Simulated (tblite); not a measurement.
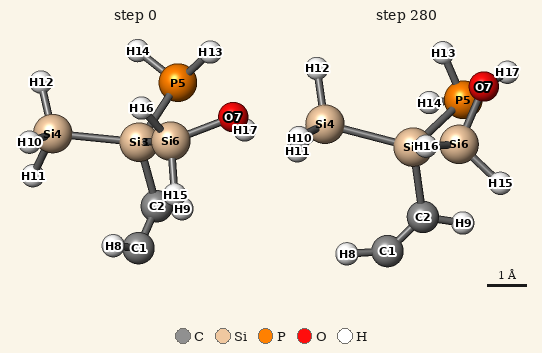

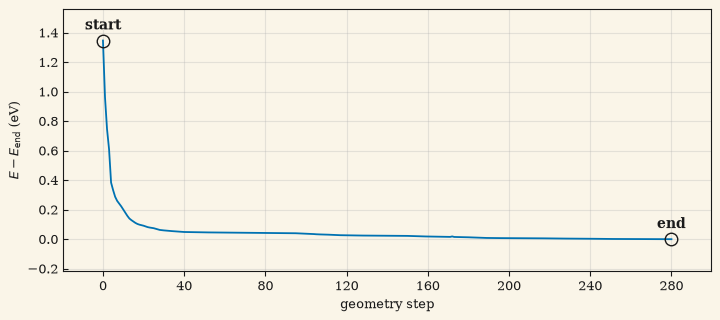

First and last geometry of a relaxation of C2H10OPSi3 (multiplicity 2), with the history of the run. Style: ball-and-stick. Shown at a tilt.

Method: tblite, GFN2-xTB geometry optimisation, gas phase. 

Read the history and describe the run.

Answer. It converged. The largest moves after the best rigid fit, 1.65 Å, are those of H8 and H17. By element the largest moves are H 1.65 Å, O 1.05 Å, C 0.87 Å, P 0.58 Å, Si 0.47 Å. Near-neighbour distances that change, for instance: C2–Si3 1.844 → 1.970 Å, Si3–Si6 2.231 → 2.347 Å, Si3–Si4 2.236 → 2.347 Å, Si6–O7 1.732 → 1.627 Å. Bond angles that change, for instance: H13–P5–H14 110.9° → 92.1°, Si6–O7–H17 104.0° → 122.3°, C2–C1–H8 121.8° → 136.2°. Among other motions, groups turn about Si3–Si6 by about 55°, C2–Si3 by about 45°, Si6–O7 by about 25°. The energy falls by 1.347 eV in 280 geometry steps.

```tsv
step	E − E(0), eV
0	0.0000
1	-0.3842
2	-0.6003
3	-0.7366
4	-0.9631
5	-1.0142
6	-1.0591
7	-1.0870
8	-1.1059
9	-1.1241
10	-1.1458
24	-1.2695
38	-1.2962
53	-1.3007
67	-1.3025
81	-1.3038
95	-1.3063
109	-1.3150
124	-1.3215
138	-1.3230
152	-1.3252
166	-1.3294
181	-1.3342
195	-1.3392
209	-1.3400
223	-1.3419
237	-1.3428
252	-1.3451
266	-1.3456
280	-1.3465
```

Time and hardware: the GFN2-xTB geometry optimisation behind this (17 atoms in its input) needed 2.4 s on one thread of Arm Neoverse V2, with a peak memory of 0.18 GiB. The host was shared with other jobs.
